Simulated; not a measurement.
# C6H6O: harmonic frequencies at the relaxed geometry, by script

At which frequencies does C6H6O vibrate? A script is to give harmonic frequencies at the relaxed geometry; the system is C6H6O. SMILES: Oc1ccccc1.

All numbers are computed with an electronic-structure code, driven from Python. Level of theory: PBE/def2-SVP.

## (1) The structure

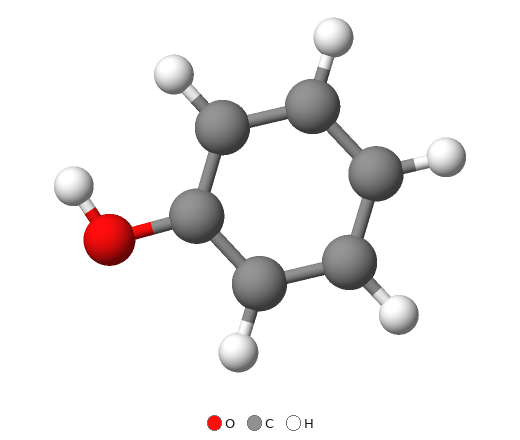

The structure that the script starts from, seen from a chosen angle (oxygen red, carbon grey, hydrogen white).

The script holds or builds the structure itself.

## (2) Script

c6h6o.py reads:

```python
"""Harmonic frequencies of C6H6O at its relaxed geometry."""

import dft as az
import numpy as np

geometry_ang = [
    ("O", (2.4383, -0.3942, -0.3417)),
    ("C", (1.1019, -0.192, -0.1606)),
    ("C", (0.2342, -1.204, -0.5559)),
    ("C", (-1.1405, -1.0389, -0.3889)),
    ("C", (-1.6376, 0.1378, 0.1725)),
    ("C", (-0.7599, 1.1492, 0.5668)),
    ("C", (0.6165, 0.9859, 0.4005)),
    ("H", (2.914, 0.3896, -0.0223)),
    ("H", (0.6276, -2.1175, -0.9923)),
    ("H", (-1.8225, -1.8271, -0.6963)),
    ("H", (-2.7091, 0.2664, 0.3027)),
    ("H", (-1.15, 2.0647, 1.0039)),
    ("H", (1.2871, 1.7802, 0.7115)),
]
molecule = az.Crystal.molecule()
for symbol, xyz in geometry_ang:
    molecule = molecule.atom(symbol, xyz)

calc = molecule.calculation().basis(gaussian="def2-SVP").functional("pbe")
symbols = [site.symbol for site in molecule.cartesian_sites]
start = np.array([site.position_ang for site in molecule.cartesian_sites], dtype=float)
rep = calc.relax(force_tolerance=0.003).run().report
end = np.array(rep["positions_ang"])

print("final positions (A) and the move of each atom")
for symbol, xyz, old in zip(symbols, end, start):
    print(f"{symbol:2s} {xyz[0]:10.5f} {xyz[1]:10.5f} {xyz[2]:10.5f}   {np.linalg.norm(xyz - old):7.4f}")

# frequencies need a stationary point, so they are taken at the relaxed geometry
minimum = az.Crystal.molecule()
for symbol, place in zip(symbols, end):
    minimum = minimum.atom(symbol, place.tolist())
vibrating = (
    minimum.calculation()
    .basis(gaussian="def2-SVP")  # the orbital basis, by name
    .functional("pbe")
    .phonons(temperatures=(200, 600, 100))
)
vib = vibrating.run().report["vibrations"]
sums = vib["harmonic_sums"]
modes = [m["omega_inv_cm"] for m in sums["modes_at_gamma"] if m["rigid_motion"] == "no"]
for number, w in enumerate(modes, start=1):
    print(f"mode {number:2d} {w:9.1f} 1/cm {w / 8065.544 * 1000:8.2f} meV")
print("imaginary modes:", sum(w < 0 for w in modes), " zero-point energy:", round(sums["zero_point_energy_ev"], 4), "eV")
print("T (K)   F_vib (eV)   S_vib (meV/K)   C_vib (meV/K)")
for row in zip(sums["temperatures_k"], sums["vibrational_free_energy_ev"], vib["entropy_ev_per_k"], vib["heat_capacity_ev_per_k"]):
    print(f"{row[0]:6.1f} {row[1]:11.4f} {1000 * row[2]:13.4f} {1000 * row[3]:15.4f}")

# all hydrogen replaced by deuterium
heavier = vibrating.phonons(masses={"H": 2.014102}).run().report["vibrations"]["harmonic_sums"]
print("deuterated (1/cm):", " ".join(f"{m['omega_inv_cm']:.0f}" for m in heavier["modes_at_gamma"] if m["rigid_motion"] == "no"))
print("zero-point energy falls by", round(sums["zero_point_energy_ev"] - heavier["zero_point_energy_ev"], 4), "eV")
```

## (3) The run

Run with:

```sh
$ python c6h6o.py
```

The program printed:

```text
final positions (A) and the move of each atom
O     2.45517   -0.40349   -0.34696    0.0200
C     1.12187   -0.19141   -0.16163    0.0200
C     0.23349   -1.21186   -0.55938    0.0086
C    -1.14594   -1.03970   -0.38892    0.0055
C    -1.66047    0.14100    0.17547    0.0233
C    -0.77334    1.15452    0.57006    0.0148
C     0.61102    0.99439    0.40470    0.0109
H     2.93862    0.38100   -0.02788    0.0267
H     0.64920   -2.13014   -0.99944    0.0260
H    -1.83067   -1.84289   -0.70283    0.0189
H    -2.74510    0.26912    0.30635    0.0363
H    -1.15835    2.08570    1.01394    0.0247
H     1.30447    1.79386    0.71640    0.0226
mode  1     224.0 1/cm    27.77 meV
mode  2     396.7 1/cm    49.18 meV
mode  3     399.0 1/cm    49.47 meV
mode  4     411.5 1/cm    51.03 meV
mode  5     507.1 1/cm    62.88 meV
mode  6     519.4 1/cm    64.39 meV
mode  7     610.3 1/cm    75.66 meV
mode  8     686.4 1/cm    85.10 meV
mode  9     746.0 1/cm    92.50 meV
mode 10     796.8 1/cm    98.79 meV
mode 11     815.4 1/cm   101.10 meV
mode 12     866.6 1/cm   107.44 meV
mode 13     942.5 1/cm   116.86 meV
mode 14     968.4 1/cm   120.07 meV
mode 15     976.9 1/cm   121.12 meV
mode 16    1018.7 1/cm   126.31 meV
mode 17    1059.4 1/cm   131.34 meV
mode 18    1129.7 1/cm   140.06 meV
mode 19    1140.3 1/cm   141.38 meV
mode 20    1157.9 1/cm   143.56 meV
mode 21    1283.4 1/cm   159.12 meV
mode 22    1303.1 1/cm   161.57 meV
mode 23    1388.8 1/cm   172.18 meV
mode 24    1457.8 1/cm   180.75 meV
mode 25    1492.2 1/cm   185.01 meV
mode 26    1608.6 1/cm   199.45 meV
mode 27    1628.6 1/cm   201.92 meV
mode 28    3089.0 1/cm   382.99 meV
mode 29    3112.7 1/cm   385.93 meV
mode 30    3120.4 1/cm   386.88 meV
mode 31    3134.8 1/cm   388.67 meV
mode 32    3140.6 1/cm   389.39 meV
mode 33    3702.9 1/cm   459.11 meV
imaginary modes: 0  zero-point energy: 2.7795 eV
T (K)   F_vib (eV)   S_vib (meV/K)   C_vib (meV/K)
 200.0      2.7712        0.1537          0.3628
 300.0      2.7456        0.3676          0.7189
 400.0      2.6964        0.6213          1.0519
 500.0      2.6210        0.8866          1.3266
 600.0      2.5191        1.1486          1.5446
deuterated (1/cm): 206 296 359 361 430 501 546 584 617 624 740 748 765 790 807 808 818 854 884 942 1025 1203 1344 1385 1416 1575 1602 2281 2296 2308 2321 2330 2696
zero-point energy falls by 0.5194 eV
```

Run time: 8 min. Hardware: 1 thread of Arm Neoverse V2, shared host; peak memory 0.25 GiB.

## (4) Run by run

One row for each of the 3 runs:

| run | kind of run | energy from run 2 (eV) | SCF cycles in all | CPU time (s) |
| --- | --- | --- | --- | --- |
| 1 | relaxation | 0.0000 | 84 | 32 |
| 2 | phonons | 0.0000 | 567 | 220 |
| 3 | phonons | 0.0000 | 567 | 220 |

## (5) How the relaxation of run 1 went

The steps of the relaxation:

| step | E - E(step 1) (eV) | largest force component (eV/Å) |
| --- | --- | --- |
| 1 | 0.0000 | 1.0677 |
| 2 | -0.0449 | 0.4740 |
| 3 | -0.0504 | 0.0914 |
| 4 | -0.0505 | 0.0116 |
| 5 | -0.0505 | 0.0187 |
| 6 | -0.0505 | 0.0011 |

Step 1 is the start.

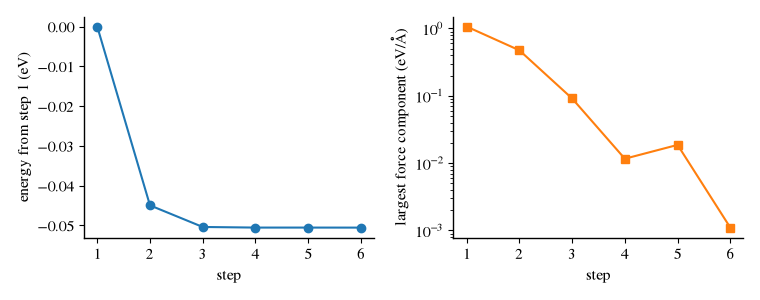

Energy and largest force along the relaxation.

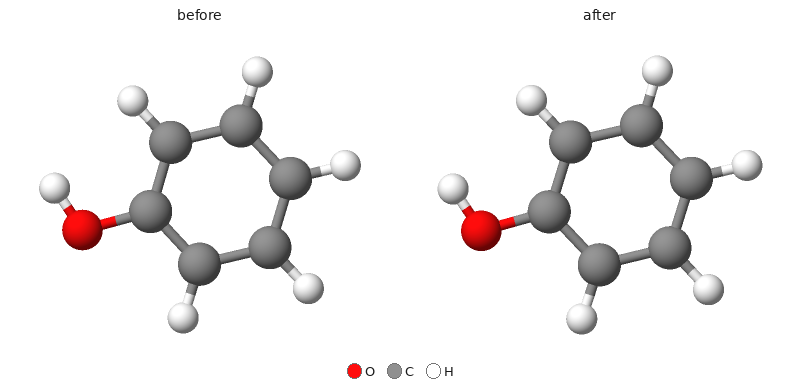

Before and after, at one scale.

Before: Bond lengths: O1–C2 1.364 Å, C2–C3 1.390 Å, C3–C4 1.395 Å, C4–C5 1.395 Å, C5–C6 1.396 Å, C2–C7 1.392 Å, C6–C7 1.396 Å, O1–H8 0.971 Å, C3–H9 1.086 Å, C4–H10 1.087 Å, C5–H11 1.087 Å, C6–H12 1.087 Å, C7–H13 1.085 Å. Angles (14 of 19 angles, heavy atoms first): O1–C2–C3 117.8°, O1–C2–C7 121.4°, C3–C2–C7 120.9°, C2–C3–C4 119.7°, C3–C4–C5 119.9°, C4–C5–C6 120.0°, C5–C6–C7 120.1°, C2–C7–C6 119.4°, C2–O1–H8 108.5°, C2–C3–H9 120.0°, C4–C3–H9 120.3°, C3–C4–H10 119.9°, C5–C4–H10 120.1°, C4–C5–H11 119.9°.

After: Bond lengths: O1–C2 1.363 Å, C2–C3 1.410 Å, C3–C4 1.401 Å, C4–C5 1.406 Å, C5–C6 1.404 Å, C2–C7 1.410 Å, C6–C7 1.403 Å, O1–H8 0.975 Å, C3–H9 1.100 Å, C4–H10 1.101 Å, C5–H11 1.100 Å, C6–H12 1.101 Å, C7–H13 1.103 Å. Angles (14 of 19 angles, heavy atoms first): O1–C2–C3 117.7°, O1–C2–C7 122.7°, C3–C2–C7 119.6°, C2–C3–C4 119.8°, C3–C4–C5 120.8°, C4–C5–C6 119.2°, C5–C6–C7 120.5°, C2–C7–C6 120.0°, C2–O1–H8 108.4°, C2–C3–H9 118.6°, C4–C3–H9 121.6°, C3–C4–H10 119.2°, C5–C4–H10 120.0°, C4–C5–H11 120.4°.

## (6) Harmonic frequencies

Frequencies (cm⁻¹; negative: imaginary): 224, 397, 399, 412, 507, 519, 610, 686, 746, 797, 815, 867, 943, 968, 977, 1019, 1059, 1130, 1140, 1158, 1283, 1303, 1389, 1458, 1492, 1609, 1629, 3089, 3113, 3120, 3135, 3141, 3703.

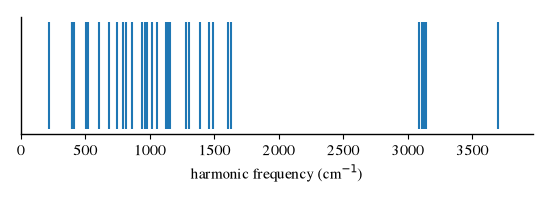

The harmonic frequencies as lines of equal height (no intensities).

## (7) Summary of results

| quantity | value |
| --- | --- |
| runs compared | 3 |
| highest frequency | 3703 cm⁻¹ |
| imaginary modes | 0 |
| zero-point energy | 2.779 eV |

What this shows: The dearest, run 3, took some 7 times as long as run 1. Run 1: The relaxation took 5 moves; the largest shift is 0.036 Å, of atom 11 (H). All frequencies are real, so the geometry is a minimum. The values are harmonic; measured fundamentals also hold anharmonic shifts, mostly downward for stretches. The frequencies are harmonic and unscaled, in a modest basis.
